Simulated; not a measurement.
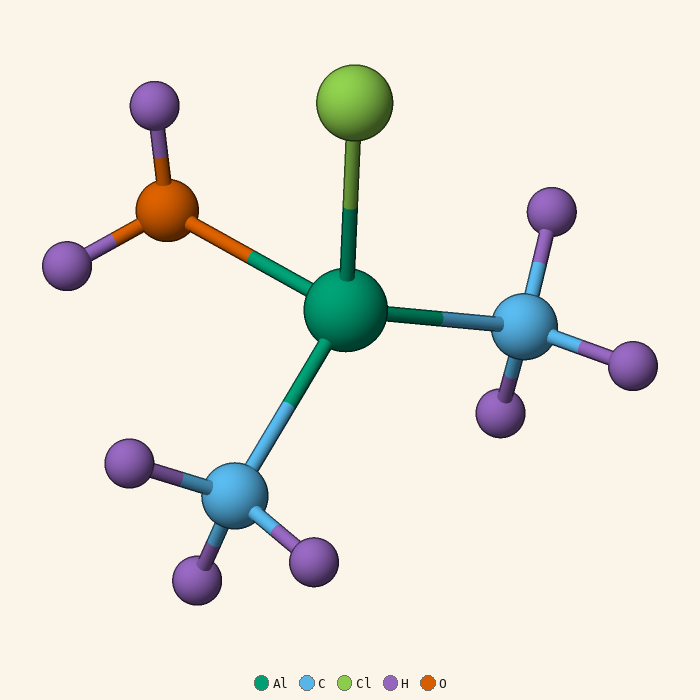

Sticks follow a distance rule. Harmonic vibrations computed with RKS PBE0-D4/def2-TZVP at a stationary point of the same level.

Minimum or transition state?

A minimum: no imaginary frequency, and the lowest mode lies at 91 cm⁻¹.

List the wavenumbers.

33 modes: 91, 108, 125, 129, 160, 170, 181, 193, 368, 416, 513, 564, 603, 615, 645, 701, 729, 752, 1223, 1224, 1439, 1444, 1447, 1453, 1622, 3026, 3035, 3102, 3109, 3112, 3120, 3742, 3869 cm⁻¹.

The PBE0-D4/def2-TZVP vibrational analysis behind this (13 atoms in its input) took 2 min (wall time) on 8 threads of Arm Neoverse V1. The host was shared, and the program was a development build.
